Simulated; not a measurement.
## BH4Br: molecular dynamics (part 1 of 4)

The run: molecular dynamics of BH4Br. Method and program: RKS revPBE/def2-TZVP.

It belongs to a series of runs on one base structure; here: dynamics from the highest image of the converged band. Figures and captions count atoms from 1; the log counts them from 0 in places.

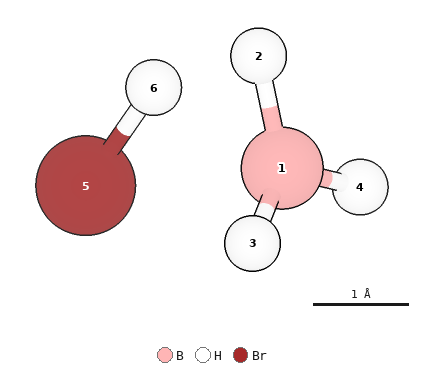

Figure 1. The structure as given in the input (ball-and-stick view, seen at a tilt; atoms are numbered from 1 in the order of the input). Bond lengths as drawn: Br–H 1.51 Å and B–H 1.20 to 1.23 Å.

Input:
```yaml
crystal:
  periodic: [false, false, false]
  atoms:
    - { symbol: B, position_ang: [-0.030271, -0.007518, 0.102448] }
    - { symbol: H, position_ang: [-0.039012, 0.387309, 1.27031] }
    - { symbol: H, position_ang: [1.011159, 0.089981, -0.478902] }
    - { symbol: H, position_ang: [-1.097556, -0.100971, -0.430533] }
    - { symbol: Br, position_ang: [0.202492, -2.417461, 0.860694] }
    - { symbol: H, position_ang: [0.089187, -1.03664, 1.465184] }
basis:
  gaussian: { orbitals: def2-TZVP }
hamiltonian:
  xc: revpbe
md:
  timestep: 0.5
  n_steps: 186
  ensemble: nve
  temperature: 300.0
  initial_velocities: maxwell_boltzmann
  seed: 5439
```

Run on 2 threads of Intel Xeon @ 2.50GHz (Skylake/Cascade Lake), 32 GiB of memory available, shared host.

Launched with:
```bash
dft run input.yaml --threads 2 --pin off --max-ram 3072MiB --backend cpu --events-out ev --progress --plain --runs-dir out
```

What the program printed:
```
Engine: dft, x86_64-unknown-linux-gnu
Functional definition: revPBE
  parameter kappa = 1.245
  parameter beta = 0.06672455060314922
  exchange = pbe_x(kappa = kappa, mu = beta*pi^2/3)
  correlation = pbe_c(beta = beta)
721 factors; their error is unknown
mean field evaluation 1: about -70775.8502 eV, gradient 3.8e1 eV
mean field evaluation 2: about -70768.7660 eV, gradient 5.8e1 eV
mean field evaluation 4: about -70780.6213 eV, gradient 3.9e0 eV
mean field evaluation 8: about -70780.6562 eV, gradient 2.6e-2 eV
mean field evaluation 16: about -70780.6267 eV, gradient 8.9e-5 eV
mean field -70780.62668452 eV, -2601.1400538241 hartree, gradient 2.0e-5 eV, S^2 0.000000; 0 other end points of the search recorded, 0 dependent functions left out
the calculation of the forces begins
reference -70780.62672991 eV, -2601.1400554924 hartree; 22, 22 occupied and 81, 81 virtual orbitals, 721 factors
md step     0: t =     0.00 fs  T =   300.0 K  F+E_penalty+E_count = -70780.62668452 eV  E_kin = 0.155112 eV  conserved = -70780.47157252 eV  (27 SCF iters)
these checks for a lower state are left out or cut short: starts, cluster_reference, orbital_swaps, neighbouring_geometries, increment
721 factors; their error is unknown
mean field -70780.62365547 eV, -2601.1399425088 hartree, gradient 1.6e-5 eV, S^2 0.000000; 0 other end points of the search recorded, 0 dependent functions left out
the calculation of the forces begins
reference -70780.62370087 eV, -2601.1399441770 hartree; 22, 22 occupied and 81, 81 virtual orbitals, 721 factors
md step     1: t =     0.50 fs  T =   294.2 K  F+E_penalty+E_count = -70780.62365547 eV  E_kin = 0.152103 eV  conserved = -70780.47155281 eV  (30 SCF iters)
[... from here on the SCF iterations and repeated set-up lines of each step are left out, up to the last step ...]
md step     2: t =     1.00 fs  T =   277.1 K  F+E_penalty+E_count = -70780.61474064 eV  E_kin = 0.143284 eV  conserved = -70780.47145685 eV  (30 SCF iters)
md step     3: t =     1.50 fs  T =   251.8 K  F+E_penalty+E_count = -70780.60151184 eV  E_kin = 0.130212 eV  conserved = -70780.47129990 eV  (30 SCF iters)
md step     4: t =     2.00 fs  T =   223.1 K  F+E_penalty+E_count = -70780.58647088 eV  E_kin = 0.115351 eV  conserved = -70780.47111996 eV  (30 SCF iters)
md step     5: t =     2.50 fs  T =   196.3 K  F+E_penalty+E_count = -70780.57245035 eV  E_kin = 0.101482 eV  conserved = -70780.47096860 eV  (30 SCF iters)
md step     6: t =     3.00 fs  T =   175.9 K  F+E_penalty+E_count = -70780.56181832 eV  E_kin = 0.090927 eV  conserved = -70780.47089176 eV  (30 SCF iters)
md step     7: t =     3.50 fs  T =   164.1 K  F+E_penalty+E_count = -70780.55577781 eV  E_kin = 0.084869 eV  conserved = -70780.47090906 eV  (29 SCF iters)
md step     8: t =     4.00 fs  T =   160.6 K  F+E_penalty+E_count = -70780.55406595 eV  E_kin = 0.083060 eV  conserved = -70780.47100553 eV  (29 SCF iters)
md step     9: t =     4.50 fs  T =   162.6 K  F+E_penalty+E_count = -70780.55518359 eV  E_kin = 0.084045 eV  conserved = -70780.47113867 eV  (29 SCF iters)
md step    10: t =     5.00 fs  T =   165.9 K  F+E_penalty+E_count = -70780.55703597 eV  E_kin = 0.085776 eV  conserved = -70780.47125976 eV  (30 SCF iters)
md step    11: t =     5.50 fs  T =   167.0 K  F+E_penalty+E_count = -70780.55768097 eV  E_kin = 0.086348 eV  conserved = -70780.47133305 eV  (30 SCF iters)
md step    12: t =     6.00 fs  T =   163.5 K  F+E_penalty+E_count = -70780.55589242 eV  E_kin = 0.084547 eV  conserved = -70780.47134510 eV  (30 SCF iters)
md step    13: t =     6.50 fs  T =   154.9 K  F+E_penalty+E_count = -70780.55138992 eV  E_kin = 0.080087 eV  conserved = -70780.47130283 eV  (30 SCF iters)
md step    14: t =     7.00 fs  T =   142.2 K  F+E_penalty+E_count = -70780.54475364 eV  E_kin = 0.073528 eV  conserved = -70780.47122558 eV  (30 SCF iters)
md step    15: t =     7.50 fs  T =   127.7 K  F+E_penalty+E_count = -70780.53714014 eV  E_kin = 0.066005 eV  conserved = -70780.47113555 eV  (30 SCF iters)
md step    16: t =     8.00 fs  T =   113.9 K  F+E_penalty+E_count = -70780.52993424 eV  E_kin = 0.058881 eV  conserved = -70780.47105303 eV  (29 SCF iters)
md step    17: t =     8.50 fs  T =   103.4 K  F+E_penalty+E_count = -70780.52442896 eV  E_kin = 0.053436 eV  conserved = -70780.47099276 eV  (29 SCF iters)
md step    18: t =     9.00 fs  T =    97.9 K  F+E_penalty+E_count = -70780.52158513 eV  E_kin = 0.050622 eV  conserved = -70780.47096357 eV  (28 SCF iters)
md step    19: t =     9.50 fs  T =    98.5 K  F+E_penalty+E_count = -70780.52188296 eV  E_kin = 0.050914 eV  conserved = -70780.47096881 eV  (29 SCF iters)
md step    20: t =    10.00 fs  T =   104.9 K  F+E_penalty+E_count = -70780.52526124 eV  E_kin = 0.054254 eV  conserved = -70780.47100729 eV  (29 SCF iters)
md step    21: t =    10.50 fs  T =   116.2 K  F+E_penalty+E_count = -70780.53113368 eV  E_kin = 0.060060 eV  conserved = -70780.47107364 eV  (29 SCF iters)
md step    22: t =    11.00 fs  T =   130.2 K  F+E_penalty+E_count = -70780.53847562 eV  E_kin = 0.067317 eV  conserved = -70780.47115854 eV  (29 SCF iters)
md step    23: t =    11.50 fs  T =   144.5 K  F+E_penalty+E_count = -70780.54597647 eV  E_kin = 0.074728 eV  conserved = -70780.47124878 eV  (29 SCF iters)
md step    24: t =    12.00 fs  T =   156.5 K  F+E_penalty+E_count = -70780.55225396 eV  E_kin = 0.080926 eV  conserved = -70780.47132792 eV  (29 SCF iters)
md step    25: t =    12.50 fs  T =   163.9 K  F+E_penalty+E_count = -70780.55611825 eV  E_kin = 0.084740 eV  conserved = -70780.47137787 eV  (29 SCF iters)
md step    26: t =    13.00 fs  T =   165.3 K  F+E_penalty+E_count = -70780.55685602 eV  E_kin = 0.085474 eV  conserved = -70780.47138233 eV  (30 SCF iters)
md step    27: t =    13.50 fs  T =   160.8 K  F+E_penalty+E_count = -70780.55447676 eV  E_kin = 0.083144 eV  conserved = -70780.47133275 eV  (30 SCF iters)
md step    28: t =    14.00 fs  T =   152.0 K  F+E_penalty+E_count = -70780.54983169 eV  E_kin = 0.078597 eV  conserved = -70780.47123465 eV  (30 SCF iters)
md step    29: t =    14.50 fs  T =   142.0 K  F+E_penalty+E_count = -70780.54450965 eV  E_kin = 0.073398 eV  conserved = -70780.47111171 eV  (30 SCF iters)
md step    30: t =    15.00 fs  T =   134.3 K  F+E_penalty+E_count = -70780.54045802 eV  E_kin = 0.069456 eV  conserved = -70780.47100217 eV  (30 SCF iters)
md step    31: t =    15.50 fs  T =   132.4 K  F+E_penalty+E_count = -70780.53938800 eV  E_kin = 0.068441 eV  conserved = -70780.47094656 eV  (30 SCF iters)
md step    32: t =    16.00 fs  T =   137.7 K  F+E_penalty+E_count = -70780.54215736 eV  E_kin = 0.071188 eV  conserved = -70780.47096979 eV  (30 SCF iters)
md step    33: t =    16.50 fs  T =   149.6 K  F+E_penalty+E_count = -70780.54839522 eV  E_kin = 0.077327 eV  conserved = -70780.47106822 eV  (30 SCF iters)
md step    34: t =    17.00 fs  T =   165.1 K  F+E_penalty+E_count = -70780.55656003 eV  E_kin = 0.085350 eV  conserved = -70780.47120988 eV  (29 SCF iters)
md step    35: t =    17.50 fs  T =   180.0 K  F+E_penalty+E_count = -70780.56442399 eV  E_kin = 0.093075 eV  conserved = -70780.47134902 eV  (29 SCF iters)
md step    36: t =    18.00 fs  T =   190.2 K  F+E_penalty+E_count = -70780.56977361 eV  E_kin = 0.098329 eV  conserved = -70780.47144487 eV  (30 SCF iters)
md step    37: t =    18.50 fs  T =   192.6 K  F+E_penalty+E_count = -70780.57104313 eV  E_kin = 0.099568 eV  conserved = -70780.47147522 eV  (27 SCF iters)
md step    38: t =    19.00 fs  T =   186.1 K  F+E_penalty+E_count = -70780.56767449 eV  E_kin = 0.096235 eV  conserved = -70780.47143909 eV  (30 SCF iters)
md step    39: t =    19.50 fs  T =   171.7 K  F+E_penalty+E_count = -70780.56015271 eV  E_kin = 0.088801 eV  conserved = -70780.47135150 eV  (30 SCF iters)
md step    40: t =    20.00 fs  T =   151.9 K  F+E_penalty+E_count = -70780.54978995 eV  E_kin = 0.078555 eV  conserved = -70780.47123473 eV  (30 SCF iters)
md step    41: t =    20.50 fs  T =   130.1 K  F+E_penalty+E_count = -70780.53838399 eV  E_kin = 0.067272 eV  conserved = -70780.47111162 eV  (30 SCF iters)
md step    42: t =    21.00 fs  T =   110.0 K  F+E_penalty+E_count = -70780.52785859 eV  E_kin = 0.056857 eV  conserved = -70780.47100135 eV  (30 SCF iters)
md step    43: t =    21.50 fs  T =    94.8 K  F+E_penalty+E_count = -70780.51995277 eV  E_kin = 0.049035 eV  conserved = -70780.47091825 eV  (31 SCF iters)
md step    44: t =    22.00 fs  T =    87.3 K  F+E_penalty+E_count = -70780.51598422 eV  E_kin = 0.045112 eV  conserved = -70780.47087188 eV  (31 SCF iters)
md step    45: t =    22.50 fs  T =    88.6 K  F+E_penalty+E_count = -70780.51668922 eV  E_kin = 0.045822 eV  conserved = -70780.47086758 eV  (31 SCF iters)
md step    46: t =    23.00 fs  T =    99.1 K  F+E_penalty+E_count = -70780.52213427 eV  E_kin = 0.051228 eV  conserved = -70780.47090653 eV  (31 SCF iters)
md step    47: t =    23.50 fs  T =   117.4 K  F+E_penalty+E_count = -70780.53169881 eV  E_kin = 0.060714 eV  conserved = -70780.47098528 eV  (31 SCF iters)
md step    48: t =    24.00 fs  T =   141.3 K  F+E_penalty+E_count = -70780.54413655 eV  E_kin = 0.073042 eV  conserved = -70780.47109482 eV  (30 SCF iters)
md step    49: t =    24.50 fs  T =   167.3 K  F+E_penalty+E_count = -70780.55772768 eV  E_kin = 0.086508 eV  conserved = -70780.47121976 eV  (30 SCF iters)
md step    50: t =    25.00 fs  T =   191.8 K  F+E_penalty+E_count = -70780.57053115 eV  E_kin = 0.099192 eV  conserved = -70780.47133868 eV  (29 SCF iters)
md step    51: t =    25.50 fs  T =   211.4 K  F+E_penalty+E_count = -70780.58072729 eV  E_kin = 0.109301 eV  conserved = -70780.47142644 eV  (29 SCF iters)
md step    52: t =    26.00 fs  T =   223.5 K  F+E_penalty+E_count = -70780.58700852 eV  E_kin = 0.115549 eV  conserved = -70780.47145988 eV  (29 SCF iters)
md step    53: t =    26.50 fs  T =   227.3 K  F+E_penalty+E_count = -70780.58893013 eV  E_kin = 0.117504 eV  conserved = -70780.47142564 eV  (29 SCF iters)
md step    54: t =    27.00 fs  T =   223.9 K  F+E_penalty+E_count = -70780.58710050 eV  E_kin = 0.115772 eV  conserved = -70780.47132812 eV  (29 SCF iters)
md step    55: t =    27.50 fs  T =   216.4 K  F+E_penalty+E_count = -70780.58309522 eV  E_kin = 0.111902 eV  conserved = -70780.47119276 eV  (29 SCF iters)
md step    56: t =    28.00 fs  T =   208.9 K  F+E_penalty+E_count = -70780.57905304 eV  E_kin = 0.107992 eV  conserved = -70780.47106072 eV  (27 SCF iters)
md step    57: t =    28.50 fs  T =   205.1 K  F+E_penalty+E_count = -70780.57704190 eV  E_kin = 0.106067 eV  conserved = -70780.47097441 eV  (29 SCF iters)
md step    58: t =    29.00 fs  T =   207.8 K  F+E_penalty+E_count = -70780.57841214 eV  E_kin = 0.107451 eV  conserved = -70780.47096070 eV  (30 SCF iters)
md step    59: t =    29.50 fs  T =   217.3 K  F+E_penalty+E_count = -70780.58338880 eV  E_kin = 0.112369 eV  conserved = -70780.47102027 eV  (29 SCF iters)
md step    60: t =    30.00 fs  T =   232.0 K  F+E_penalty+E_count = -70780.59105903 eV  E_kin = 0.119930 eV  conserved = -70780.47112945 eV  (30 SCF iters)
md step    61: t =    30.50 fs  T =   248.5 K  F+E_penalty+E_count = -70780.59972856 eV  E_kin = 0.128476 eV  conserved = -70780.47125236 eV  (29 SCF iters)
md step    62: t =    31.00 fs  T =   263.3 K  F+E_penalty+E_count = -70780.60746979 eV  E_kin = 0.136114 eV  conserved = -70780.47135542 eV  (29 SCF iters)
md step    63: t =    31.50 fs  T =   273.1 K  F+E_penalty+E_count = -70780.61264332 eV  E_kin = 0.141226 eV  conserved = -70780.47141720 eV  (29 SCF iters)
md step    64: t =    32.00 fs  T =   276.2 K  F+E_penalty+E_count = -70780.61424144 eV  E_kin = 0.142811 eV  conserved = -70780.47143070 eV  (29 SCF iters)
md step    65: t =    32.50 fs  T =   272.0 K  F+E_penalty+E_count = -70780.61201136 eV  E_kin = 0.140611 eV  conserved = -70780.47140030 eV  (29 SCF iters)
md step    66: t =    33.00 fs  T =   261.2 K  F+E_penalty+E_count = -70780.60639905 eV  E_kin = 0.135062 eV  conserved = -70780.47133687 eV  (30 SCF iters)
md step    67: t =    33.50 fs  T =   245.9 K  F+E_penalty+E_count = -70780.59838594 eV  E_kin = 0.127132 eV  conserved = -70780.47125346 eV  (30 SCF iters)
md step    68: t =    34.00 fs  T =   228.5 K  F+E_penalty+E_count = -70780.58928262 eV  E_kin = 0.118119 eV  conserved = -70780.47116322 eV  (30 SCF iters)
md step    69: t =    34.50 fs  T =   211.7 K  F+E_penalty+E_count = -70780.58051725 eV  E_kin = 0.109439 eV  conserved = -70780.47107829 eV  (31 SCF iters)
md step    70: t =    35.00 fs  T =   198.1 K  F+E_penalty+E_count = -70780.57343718 eV  E_kin = 0.102428 eV  conserved = -70780.47100966 eV  (30 SCF iters)
md step    71: t =    35.50 fs  T =   189.9 K  F+E_penalty+E_count = -70780.56913108 eV  E_kin = 0.098165 eV  conserved = -70780.47096652 eV  (30 SCF iters)
md step    72: t =    36.00 fs  T =   188.2 K  F+E_penalty+E_count = -70780.56828134 eV  E_kin = 0.097326 eV  conserved = -70780.47095550 eV  (30 SCF iters)
md step    73: t =    36.50 fs  T =   193.6 K  F+E_penalty+E_count = -70780.57106028 eV  E_kin = 0.100081 eV  conserved = -70780.47097928 eV  (30 SCF iters)
md step    74: t =    37.00 fs  T =   205.1 K  F+E_penalty+E_count = -70780.57709121 eV  E_kin = 0.106056 eV  conserved = -70780.47103563 eV  (30 SCF iters)
md step    75: t =    37.50 fs  T =   221.2 K  F+E_penalty+E_count = -70780.58549348 eV  E_kin = 0.114378 eV  conserved = -70780.47111578 eV  (27 SCF iters)
md step    76: t =    38.00 fs  T =   239.5 K  F+E_penalty+E_count = -70780.59502693 eV  E_kin = 0.123822 eV  conserved = -70780.47120485 eV  (30 SCF iters)
md step    77: t =    38.50 fs  T =   257.3 K  F+E_penalty+E_count = -70780.60432965 eV  E_kin = 0.133046 eV  conserved = -70780.47128374 eV  (30 SCF iters)
md step    78: t =    39.00 fs  T =   272.5 K  F+E_penalty+E_count = -70780.61221542 eV  E_kin = 0.140882 eV  conserved = -70780.47133354 eV  (30 SCF iters)
md step    79: t =    39.50 fs  T =   283.6 K  F+E_penalty+E_count = -70780.61796240 eV  E_kin = 0.146621 eV  conserved = -70780.47134142 eV  (30 SCF iters)
md step    80: t =    40.00 fs  T =   290.5 K  F+E_penalty+E_count = -70780.62150253 eV  E_kin = 0.150196 eV  conserved = -70780.47130617 eV  (30 SCF iters)
md step    81: t =    40.50 fs  T =   294.3 K  F+E_penalty+E_count = -70780.62343014 eV  E_kin = 0.152190 eV  conserved = -70780.47124016 eV  (29 SCF iters)
md step    82: t =    41.00 fs  T =   297.1 K  F+E_penalty+E_count = -70780.62480340 eV  E_kin = 0.153637 eV  conserved = -70780.47116597 eV  (29 SCF iters)
md step    83: t =    41.50 fs  T =   301.1 K  F+E_penalty+E_count = -70780.62679550 eV  E_kin = 0.155688 eV  conserved = -70780.47110772 eV  (29 SCF iters)
md step    84: t =    42.00 fs  T =   308.0 K  F+E_penalty+E_count = -70780.63032371 eV  E_kin = 0.159242 eV  conserved = -70780.47108206 eV  (29 SCF iters)
md step    85: t =    42.50 fs  T =   318.5 K  F+E_penalty+E_count = -70780.63579145 eV  E_kin = 0.164698 eV  conserved = -70780.47109354 eV  (29 SCF iters)
md step    86: t =    43.00 fs  T =   332.4 K  F+E_penalty+E_count = -70780.64301671 eV  E_kin = 0.171881 eV  conserved = -70780.47113561 eV  (29 SCF iters)
md step    87: t =    43.50 fs  T =   348.4 K  F+E_penalty+E_count = -70780.65133115 eV  E_kin = 0.180135 eV  conserved = -70780.47119581 eV  (29 SCF iters)
md step    88: t =    44.00 fs  T =   364.6 K  F+E_penalty+E_count = -70780.65977451 eV  E_kin = 0.188514 eV  conserved = -70780.47126098 eV  (29 SCF iters)
md step    89: t =    44.50 fs  T =   379.1 K  F+E_penalty+E_count = -70780.66730485 eV  E_kin = 0.195985 eV  conserved = -70780.47132019 eV  (29 SCF iters)
md step    90: t =    45.00 fs  T =   389.9 K  F+E_penalty+E_count = -70780.67297741 eV  E_kin = 0.201612 eV  conserved = -70780.47136522 eV  (29 SCF iters)
md step    91: t =    45.50 fs  T =   395.9 K  F+E_penalty+E_count = -70780.67608053 eV  E_kin = 0.204691 eV  conserved = -70780.47138998 eV  (29 SCF iters)
md step    92: t =    46.00 fs  T =   396.2 K  F+E_penalty+E_count = -70780.67623443 eV  E_kin = 0.204844 eV  conserved = -70780.47139042 eV  (29 SCF iters)
md step    93: t =    46.50 fs  T =   390.9 K  F+E_penalty+E_count = -70780.67345536 eV  E_kin = 0.202091 eV  conserved = -70780.47136483 eV  (29 SCF iters)
md step    94: t =    47.00 fs  T =   380.7 K  F+E_penalty+E_count = -70780.66817755 eV  E_kin = 0.196862 eV  conserved = -70780.47131517 eV  (27 SCF iters)
md step    95: t =    47.50 fs  T =   367.4 K  F+E_penalty+E_count = -70780.66121658 eV  E_kin = 0.189969 eV  conserved = -70780.47124780 eV  (29 SCF iters)
md step    96: t =    48.00 fs  T =   353.0 K  F+E_penalty+E_count = -70780.65366403 eV  E_kin = 0.182491 eV  conserved = -70780.47117322 eV  (29 SCF iters)
md step    97: t =    48.50 fs  T =   339.7 K  F+E_penalty+E_count = -70780.64671939 eV  E_kin = 0.175615 eV  conserved = -70780.47110431 eV  (29 SCF iters)
md step    98: t =    49.00 fs  T =   329.6 K  F+E_penalty+E_count = -70780.64148584 eV  E_kin = 0.170432 eV  conserved = -70780.47105384 eV  (29 SCF iters)
md step    99: t =    49.50 fs  T =   324.4 K  F+E_penalty+E_count = -70780.63877023 eV  E_kin = 0.167739 eV  conserved = -70780.47103154 eV  (29 SCF iters)
md step   100: t =    50.00 fs  T =   324.7 K  F+E_penalty+E_count = -70780.63893228 eV  E_kin = 0.167891 eV  conserved = -70780.47104158 eV  (30 SCF iters)
md step   101: t =    50.50 fs  T =   330.2 K  F+E_penalty+E_count = -70780.64182041 eV  E_kin = 0.170739 eV  conserved = -70780.47108128 eV  (30 SCF iters)
md step   102: t =    51.00 fs  T =   339.8 K  F+E_penalty+E_count = -70780.64681556 eV  E_kin = 0.175674 eV  conserved = -70780.47114111 eV  (30 SCF iters)
md step   103: t =    51.50 fs  T =   351.6 K  F+E_penalty+E_count = -70780.65298106 eV  E_kin = 0.181775 eV  conserved = -70780.47120647 eV  (29 SCF iters)
```

The revPBE/def2-TZVP dynamics run behind this (6 atoms in its input) needed 5.8 min (wall time) on 2 threads of Intel Xeon Platinum 8259CL (Skylake/Cascade Lake). The machine was shared with other jobs. The program was a development build.
